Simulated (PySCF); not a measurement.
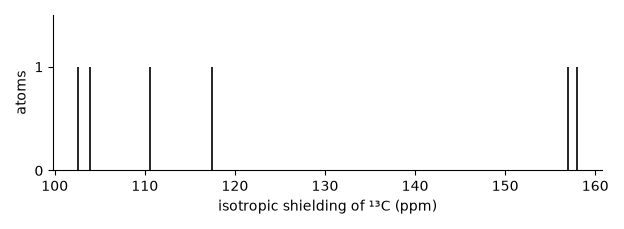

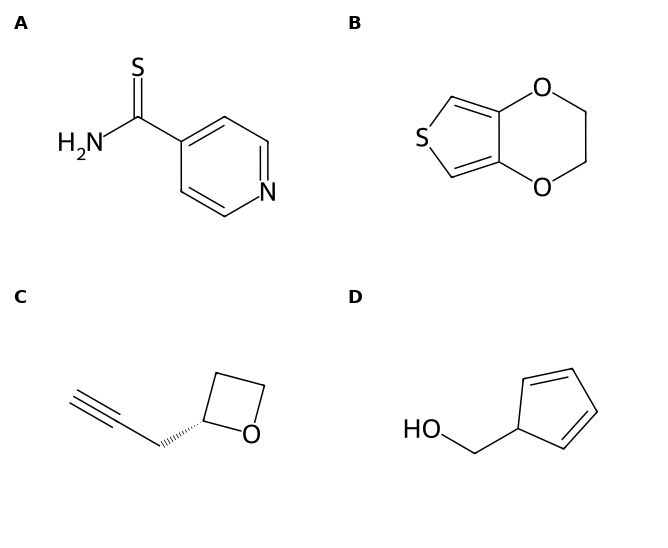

The sticks are computed shieldings of one of the molecules, for one fixed geometry (GFN2-xTB) with near-equal lines merged to their mean. Low shielding means a high chemical shift. Method: GIAO PBE0/pcSseg-1 NMR shielding, non-relativistic, gas phase (PySCF 2.14.0).

Question: Match the spectrum to a structure.

Answer: C, `C#CC[C@@H]1CCO1`. Its 6 C atoms give lines at 102.6, 104.0, 110.6, 117.4, 156.9, 158.0 ppm.

Run times: 4 timed runs behind this (PBE0/pcSseg-1 NMR shielding; inputs of 15 atoms) took 16 to 28 s of wall time each, on one thread (processor not recorded).
